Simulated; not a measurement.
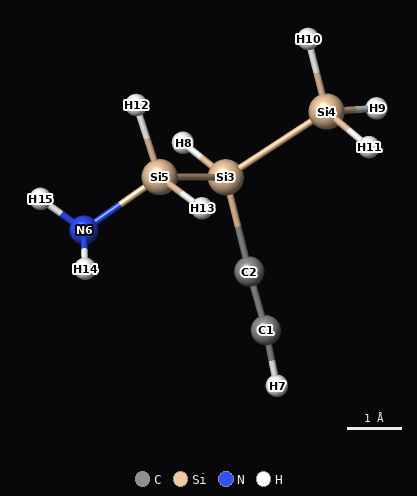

Fig. 1: The starting structure (ball-and-stick view, seen at a tilt; atoms are numbered from 1 in the order of the input).

Run report: C2H9NSi3, geometry relaxation (part 1 of 3)

- system: C2H9NSi3, SMILES C#C[SiH]([SiH3])[SiH2]N
- method: RKS LDA/def2-SVP

It belongs to a series of runs on one base structure; here: end point B relaxed. Figures and captions count atoms from 1; the log counts them from 0 in places.

Log:
```
The last accepted step is kept in [file] (removed where the run ends without a failure and the disk answers)
Engine: dft, x86_64-unknown-linux-gnu
Functional definition: SPW92
  exchange = slater_x
  correlation = pw_c
1598 factors; their error is unknown
mean field evaluation 1: about -27189.0510 eV, gradient 7.6e1 eV
mean field evaluation 2: about -27110.5388 eV, gradient 1.6e2 eV
mean field evaluation 4: about -27201.8341 eV, gradient 2.2e1 eV
mean field evaluation 8: about -27203.0949 eV, gradient 2.2e-1 eV
mean field evaluation 16: about -27202.9794 eV, gradient 2.0e-3 eV
mean field -27202.97935777 eV, -999.6910525562 hartree, gradient 4.5e-5 eV, S^2 0.000000; 0 other end points of the search recorded, 0 dependent functions left out
the calculation of the forces begins
reference -27202.97940238 eV, -999.6910541960 hartree; 35, 35 occupied and 106, 106 virtual orbitals, 1598 factors
relax step   1: F+E_penalty+E_count = -27202.97935777 eV  Δ(F+E_penalty+E_count) = +0.000e0 eV  max|allowed force component| = 5.877e0 eV/Å  Δτ_max = 0.0000 Å  (29 SCF iters, accepted)
these checks for a lower state are left out or cut short: starts, cluster_reference, orbital_swaps, neighbouring_geometries, increment
1598 factors; their error is unknown
mean field -27203.49915195 eV, -999.7101546402 hartree, gradient 1.2e-5 eV, S^2 0.000000; 0 other end points of the search recorded, 0 dependent functions left out
[... from here on the field's lines of each further geometry are left out, up to the last ...]
relax step   2: F+E_penalty+E_count = -27203.49915195 eV  Δ(F+E_penalty+E_count) = -5.198e-1 eV  max|allowed force component| = 6.010e-1 eV/Å  Δτ_max = 0.1948 Å  (30 SCF iters, accepted)
relax step   3: F+E_penalty+E_count = -27203.57205892 eV  Δ(F+E_penalty+E_count) = -7.291e-2 eV  max|allowed force component| = 5.371e-1 eV/Å  Δτ_max = 0.1383 Å  (29 SCF iters, accepted)
relax step   4: F+E_penalty+E_count = -27203.61740860 eV  Δ(F+E_penalty+E_count) = -4.535e-2 eV  max|allowed force component| = 5.452e-1 eV/Å  Δτ_max = 0.1569 Å  (29 SCF iters, accepted)
relax step   5: F+E_penalty+E_count = -27203.66677162 eV  Δ(F+E_penalty+E_count) = -4.936e-2 eV  max|allowed force component| = 2.494e-1 eV/Å  Δτ_max = 0.1821 Å  (35 SCF iters, accepted)
relax step   6: F+E_penalty+E_count = -27203.62756383 eV  Δ(F+E_penalty+E_count) = +3.921e-2 eV  max|allowed force component| = 1.801e0 eV/Å  Δτ_max = 0.0768 Å  (30 SCF iters, rejected (line search))
relax step   7: F+E_penalty+E_count = -27203.67827553 eV  Δ(F+E_penalty+E_count) = -1.150e-2 eV  max|allowed force component| = 2.877e-1 eV/Å  Δτ_max = 0.0372 Å  (30 SCF iters, accepted)
relax step   8: F+E_penalty+E_count = -27203.68770805 eV  Δ(F+E_penalty+E_count) = -9.433e-3 eV  max|allowed force component| = 6.643e-2 eV/Å  Δτ_max = 0.1000 Å  (29 SCF iters, accepted)
relax step   9: F+E_penalty+E_count = -27203.68889418 eV  Δ(F+E_penalty+E_count) = -1.186e-3 eV  max|allowed force component| = 2.170e-1 eV/Å  Δτ_max = 0.1211 Å  (30 SCF iters, accepted)
relax step  10: F+E_penalty+E_count = -27203.69108182 eV  Δ(F+E_penalty+E_count) = -2.188e-3 eV  max|allowed force component| = 1.352e-1 eV/Å  Δτ_max = 0.0221 Å  (30 SCF iters, accepted)
relax step  11: F+E_penalty+E_count = -27203.69245322 eV  Δ(F+E_penalty+E_count) = -1.371e-3 eV  max|allowed force component| = 2.458e-2 eV/Å  Δτ_max = 0.0272 Å  (29 SCF iters, accepted)
relax step  12: F+E_penalty+E_count = -27203.69410482 eV  Δ(F+E_penalty+E_count) = -1.652e-3 eV  max|allowed force component| = 1.420e-2 eV/Å  Δτ_max = 0.0656 Å  (29 SCF iters, accepted)
relax step  13: F+E_penalty+E_count = -27203.69492457 eV  Δ(F+E_penalty+E_count) = -8.198e-4 eV  max|allowed force component| = 1.360e-1 eV/Å  Δτ_max = 0.1543 Å  (30 SCF iters, accepted)
relax step  14: F+E_penalty+E_count = -27203.69593554 eV  Δ(F+E_penalty+E_count) = -1.011e-3 eV  max|allowed force component| = 4.910e-2 eV/Å  Δτ_max = 0.0117 Å  (31 SCF iters, accepted)
relax step  15: F+E_penalty+E_count = -27203.69644474 eV  Δ(F+E_penalty+E_count) = -5.092e-4 eV  max|allowed force component| = 5.348e-2 eV/Å  Δτ_max = 0.0324 Å  (30 SCF iters, accepted)
relax step  16: F+E_penalty+E_count = -27203.69753303 eV  Δ(F+E_penalty+E_count) = -1.088e-3 eV  max|allowed force component| = 4.032e-2 eV/Å  Δτ_max = 0.1051 Å  (29 SCF iters, accepted)
relax step  17: F+E_penalty+E_count = -27203.69517614 eV  Δ(F+E_penalty+E_count) = +2.357e-3 eV  max|allowed force component| = 3.045e-1 eV/Å  Δτ_max = 0.1950 Å  (30 SCF iters, rejected (line search))
relax step  18: F+E_penalty+E_count = -27203.69809383 eV  Δ(F+E_penalty+E_count) = -5.608e-4 eV  max|allowed force component| = 3.954e-3 eV/Å  Δτ_max = 0.0270 Å  (30 SCF iters, accepted)
relax step  19: F+E_penalty+E_count = -27203.69874468 eV  Δ(F+E_penalty+E_count) = -6.508e-4 eV  max|allowed force component| = 6.530e-2 eV/Å  Δτ_max = 0.0987 Å  (29 SCF iters, accepted)
relax step  20: F+E_penalty+E_count = -27203.69866611 eV  Δ(F+E_penalty+E_count) = +7.857e-5 eV  max|allowed force component| = 8.526e-2 eV/Å  Δτ_max = 0.0622 Å  (29 SCF iters, rejected (line search))
relax step  21: F+E_penalty+E_count = -27203.69918126 eV  Δ(F+E_penalty+E_count) = -4.366e-4 eV  max|allowed force component| = 3.104e-2 eV/Å  Δτ_max = 0.0304 Å  (30 SCF iters, accepted)
relax step  22: F+E_penalty+E_count = -27203.69953520 eV  Δ(F+E_penalty+E_count) = -3.539e-4 eV  max|allowed force component| = 3.675e-2 eV/Å  Δτ_max = 0.0745 Å  (29 SCF iters, accepted)
relax step  23: F+E_penalty+E_count = -27203.69968293 eV  Δ(F+E_penalty+E_count) = -1.477e-4 eV  max|allowed force component| = 9.533e-2 eV/Å  Δτ_max = 0.1094 Å  (29 SCF iters, accepted)
relax step  24: F+E_penalty+E_count = -27203.70014726 eV  Δ(F+E_penalty+E_count) = -4.643e-4 eV  max|allowed force component| = 7.642e-2 eV/Å  Δτ_max = 0.0214 Å  (31 SCF iters, accepted)
relax step  25: F+E_penalty+E_count = -27203.70033505 eV  Δ(F+E_penalty+E_count) = -1.878e-4 eV  max|allowed force component| = 5.236e-2 eV/Å  Δτ_max = 0.0125 Å  (31 SCF iters, accepted)
relax step  26: F+E_penalty+E_count = -27203.70052902 eV  Δ(F+E_penalty+E_count) = -1.940e-4 eV  max|allowed force component| = 3.792e-2 eV/Å  Δτ_max = 0.0219 Å  (30 SCF iters, accepted)
relax step  27: F+E_penalty+E_count = -27203.70078478 eV  Δ(F+E_penalty+E_count) = -2.558e-4 eV  max|allowed force component| = 2.357e-2 eV/Å  Δτ_max = 0.0599 Å  (30 SCF iters, accepted)
relax step  28: F+E_penalty+E_count = -27203.70088632 eV  Δ(F+E_penalty+E_count) = -1.015e-4 eV  max|allowed force component| = 3.349e-2 eV/Å  Δτ_max = 0.0256 Å  (30 SCF iters, accepted)
relax step  29: F+E_penalty+E_count = -27203.70096356 eV  Δ(F+E_penalty+E_count) = -7.724e-5 eV  max|allowed force component| = 3.122e-2 eV/Å  Δτ_max = 0.0178 Å  (30 SCF iters, accepted)
relax step  30: F+E_penalty+E_count = -27203.70102660 eV  Δ(F+E_penalty+E_count) = -6.305e-5 eV  max|allowed force component| = 2.299e-2 eV/Å  Δτ_max = 0.0161 Å  (31 SCF iters, accepted)
relax step  31: F+E_penalty+E_count = -27203.70106706 eV  Δ(F+E_penalty+E_count) = -4.046e-5 eV  max|allowed force component| = 2.705e-2 eV/Å  Δτ_max = 0.0128 Å  (31 SCF iters, accepted)
relax step  32: F+E_penalty+E_count = -27203.70108354 eV  Δ(F+E_penalty+E_count) = -1.648e-5 eV  max|allowed force component| = 1.783e-2 eV/Å  Δτ_max = 0.0048 Å  (23 SCF iters, accepted)
the calculation of the forces begins
reference -27203.70113984 eV, -999.7175775581 hartree; 35, 35 occupied and 106, 106 virtual orbitals, 1598 factors
relax step  33: F+E_penalty+E_count = -27203.70109459 eV  Δ(F+E_penalty+E_count) = -1.105e-5 eV  max|allowed force component| = 1.353e-2 eV/Å  Δτ_max = 0.0043 Å  (23 SCF iters, accepted)
1598 factors; their error is unknown
mean field evaluation 256: about -27203.7010 eV, gradient 1.9e-1 eV
```

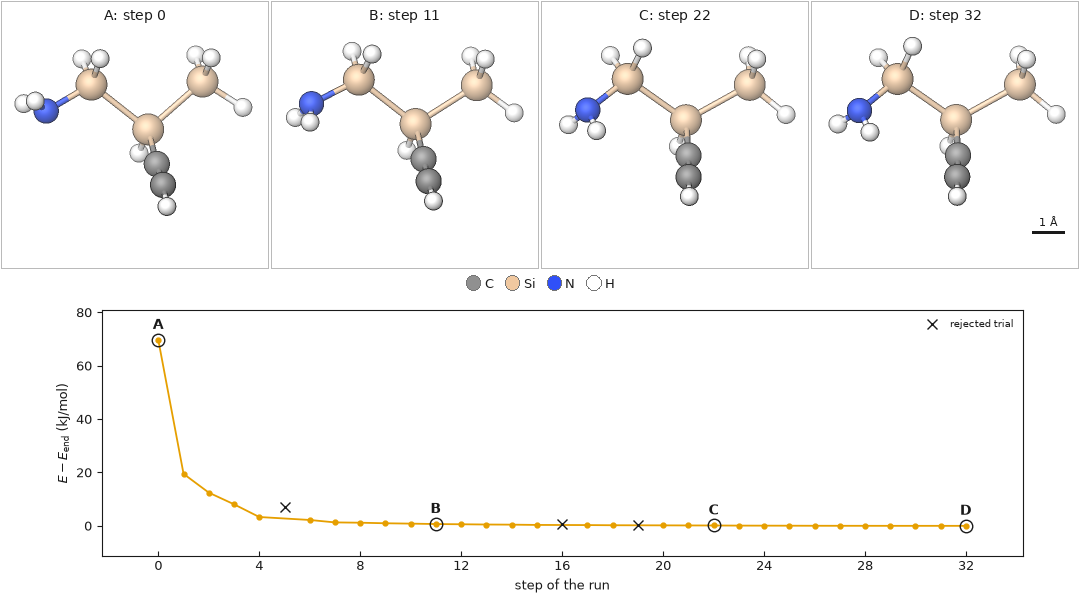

Fig. 2: Frames of the relaxation (ball-and-stick view, seen at a tilt) above the curves, on which the letters mark them (the first geometry is step 0 here and step 1 in the log).

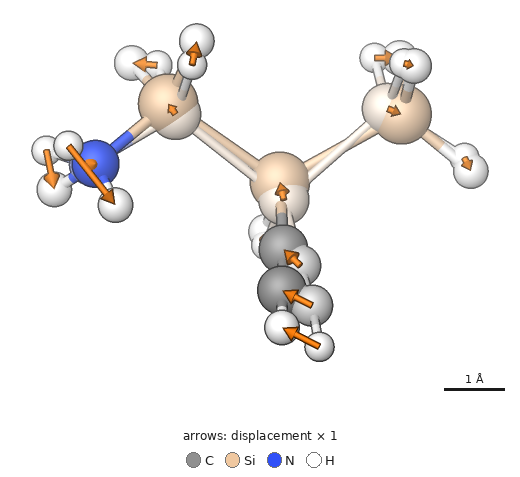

Fig. 3: Start (faint) and end (solid) with the displacements as orange arrows, at true length (ball-and-stick view, seen at a tilt). The two geometries are laid on each other by the best rigid fit. The atom that moves furthest after the best rigid fit is H14 (1.27 Å). By element the largest moves are H 1.27 Å, C 0.57 Å, Si 0.34 Å, N 0.33 Å. Distances before and after: Si3–H8 1.444 → 1.511 Å, C1–C2 1.167 → 1.227 Å, Si5–H12 1.453 → 1.507 Å, Si4–H11 1.455 → 1.507 Å. Among the angles that change: Si4–Si3–Si5 101.4° → 116.1°, C2–Si3–Si5 109.5° → 100.3°, Si5–N6–H15 108.5° → 117.4°. Over 32 geometry steps the energy falls by 69.6 kJ/mol. Largest force component: 5.9 eV/Å at the start, 0.014 eV/Å at the end. The line search rejected the trial steps at points 5, 16, 19 (counted from 0) and went back. (Atoms are counted from 1 in the order of the input.)

```
mean field -27203.70109459 eV, -999.7175758953 hartree, gradient 1.4e-5 eV, S^2 0.000000; 1 other end points of the search recorded, 0 dependent functions left out
the calculation of the forces begins
reference -27203.70113984 eV, -999.7175775581 hartree; 35, 35 occupied and 106, 106 virtual orbitals, 1598 factors
Total energy: -27203.70113984 eV, -999.7175775581 hartree
Atom 0 at    -1.680084     1.289403     1.650096 Å, force     0.002465     0.002024     0.001071 eV/Å
Atom 1 at    -1.222045     0.523256     0.807865 Å, force    -0.000425    -0.000952    -0.001506 eV/Å
Atom 2 at    -0.399715    -0.541833    -0.432760 Å, force    -0.002928    -0.002378     0.000416 eV/Å
Atom 3 at    -0.027294    -2.639521     0.513378 Å, force     0.001630     0.000122     0.000520 eV/Å
Atom 4 at     1.513846     0.742759    -0.887699 Å, force    -0.005008     0.008958    -0.002159 eV/Å
Atom 5 at     1.089995     2.422593    -0.921045 Å, force     0.008718    -0.013529    -0.003068 eV/Å
Atom 6 at    -2.105135     1.948881     2.400845 Å, force    -0.001308    -0.001051     0.000032 eV/Å
Atom 7 at    -1.313745    -0.658869    -1.629875 Å, force     0.000857     0.001532    -0.000512 eV/Å
Atom 8 at    -1.312245    -3.296258     0.946865 Å, force    -0.000424     0.000365    -0.000422 eV/Å
Atom 9 at     0.657307    -3.532188    -0.491149 Å, force    -0.000270     0.000292     0.000748 eV/Å
Atom 10 at     0.873213    -2.486998     1.711730 Å, force     0.000571    -0.000455     0.000103 eV/Å
Atom 11 at     2.136333     0.393065    -2.214376 Å, force     0.000626     0.000364     0.000792 eV/Å
Atom 12 at     2.501523     0.458737     0.217142 Å, force     0.001276    -0.000191     0.001182 eV/Å
Atom 13 at     0.457153     2.742018    -0.176192 Å, force    -0.005164     0.002577     0.007350 eV/Å
Atom 14 at     0.804411     2.818416    -1.822205 Å, force    -0.000617     0.002322    -0.004546 eV/Å
Dipole moment:    -0.147686     0.266274    -0.062818 e Å
```

Trajectory as extended XYZ (Å, eV, eV/Å), 32 of the 33 frames kept, from step=1 to step=33:
```
15
Properties=species:S:1:pos:R:3:forces:R:3 step=1 energy=-27202.97936
C    -2.0340    1.0160    2.0239   -3.2907   3.5170   5.3720
C    -1.5216    0.4780    1.1243    3.4048  -3.7654  -5.8767
Si   -0.6790   -0.4219   -0.2757    0.8935   0.6257   1.4042
Si    0.1594   -2.4804    0.4030   -2.2332  -0.0760   0.6492
Si    1.2881    0.7073   -0.8593   -1.1537   0.2584   0.3161
N     1.0223    2.3606   -1.2608    0.3672   0.9170   0.5566
H    -2.5602    1.5761    2.8034    0.2452  -0.2604  -0.1674
H    -1.5141   -0.4986   -1.4513   -0.8177  -0.1618  -0.8623
H    -1.0550   -3.3381    0.8462    0.5168   0.2250  -0.2091
H     0.8082   -3.1693   -0.6795    0.7014  -0.5646  -0.9968
H     1.0017   -2.3817    1.5858    0.6865   0.1900   0.6519
H     1.9331    0.0879   -2.0048    0.4580  -0.7749  -0.7733
H     2.1875    0.7550    0.2763    0.7338  -0.3714   0.9895
H     1.5976    2.9770   -0.6496   -0.4957  -0.1738  -0.3321
H     1.3395    2.5155   -2.2093   -0.0163   0.4154  -0.7218
15
Properties=species:S:1:pos:R:3:forces:R:3 step=2 energy=-27203.49915
C    -2.0020    0.9882    2.0295    0.0040   0.0597  -0.2174
C    -1.4448    0.4287    1.0893   -0.0390  -0.1579  -0.0625
Si   -0.5800   -0.4342   -0.2864   -0.1554   0.1897   0.6010
Si    0.0109   -2.5804    0.4537   -0.2523   0.2594   0.1316
Si    1.3119    0.8357   -0.8418   -0.1652  -0.2281  -0.0774
N     1.0725    2.4961   -1.3154    0.3878  -0.0588   0.1802
H    -2.5338    1.5311    2.8061    0.0695  -0.0700   0.0496
H    -1.5160   -0.6005   -1.4348   -0.2241   0.0608  -0.2669
H    -1.1241   -3.4971    0.8836    0.1056   0.2654  -0.0958
H     0.7390   -3.2235   -0.6703    0.2372  -0.2544  -0.2510
H     0.9439   -2.3797    1.6054    0.1492  -0.0879   0.1601
H     1.9271    0.0580   -1.9707    0.1756  -0.0713  -0.1490
H     2.2147    0.7577    0.3506    0.1317   0.0050   0.1806
H     1.6153    3.1524   -0.7324   -0.2719  -0.0403  -0.0924
H     1.3387    2.6509   -2.2937   -0.1528   0.1285  -0.0905
15
Properties=species:S:1:pos:R:3:forces:R:3 step=3 energy=-27203.57206
C    -2.0173    1.0212    2.0226    0.1621  -0.1195  -0.4591
C    -1.4682    0.4530    1.0791   -0.0803   0.0811   0.2648
Si   -0.6021   -0.4064   -0.2865    0.0280   0.0311   0.0989
Si    0.0532   -2.5303    0.4413   -0.0446   0.0355  -0.0076
Si    1.3604    0.7542   -0.8562   -0.2495   0.0404   0.0309
N     1.0305    2.4173   -1.2818    0.5371  -0.0237  -0.0924
H    -2.5331    1.5650    2.8080    0.0293  -0.0485   0.0632
H    -1.5522   -0.5275   -1.4562    0.0418  -0.0012   0.0205
H    -1.1229   -3.3810    0.8490    0.0311   0.0022   0.0089
H     0.7919   -3.2270   -0.6757   -0.0065  -0.0054   0.0102
H     0.9961   -2.3862    1.6114   -0.0368  -0.0069  -0.0239
H     2.0203    0.0027   -1.9989   -0.0342   0.0496   0.0639
H     2.2658    0.6782    0.3538   -0.0085   0.0104  -0.0288
H     1.4979    3.1079   -0.6742   -0.2057  -0.0906  -0.1178
H     1.2531    2.6424   -2.2631   -0.1632   0.0453   0.1682
15
Properties=species:S:1:pos:R:3:forces:R:3 step=4 energy=-27203.61741
C    -1.9906    1.0256    1.9928   -0.0428   0.0459   0.0906
C    -1.4412    0.4437    1.0650   -0.0450   0.0300   0.0421
Si   -0.5796   -0.4106   -0.2872    0.0242  -0.0686  -0.0906
Si    0.0281   -2.5415    0.4409    0.0154  -0.0265  -0.0096
Si    1.3751    0.7494   -0.8345    0.0441   0.5452  -0.1960
N     1.1406    2.4145   -1.3044    0.1735  -0.4880   0.1060
H    -2.4861    1.5376    2.8130    0.0182  -0.0119  -0.0221
H    -1.5138   -0.5182   -1.4681   -0.0006  -0.0072  -0.0079
H    -1.1577   -3.3751    0.8502   -0.0117   0.0065  -0.0002
H     0.7619   -3.2589   -0.6657   -0.0041  -0.0023   0.0036
H     0.9611   -2.4141    1.6177   -0.0002   0.0035   0.0051
H     2.0674   -0.0230   -1.9333   -0.0490  -0.0266  -0.0725
H     2.2791    0.6695    0.3710   -0.0440   0.0818   0.0668
H     1.4211    3.1868   -0.6990   -0.0227  -0.0076   0.1134
H     1.1081    2.6978   -2.2855   -0.0554  -0.0743  -0.0286
```

Time and hardware: the LDA/def2-SVP relaxation behind this (15 atoms in its input) needed 77 s of wall time on 2 threads of Intel Xeon Platinum 8259CL (Skylake/Cascade Lake), with a peak memory of 0.21 GiB. Launch command: `dft run input.yaml --threads 2 --pin off --max-ram 3072MiB --backend cpu --events-out ev --progress --plain --runs-dir out`. The host was shared, and the program was a development build.
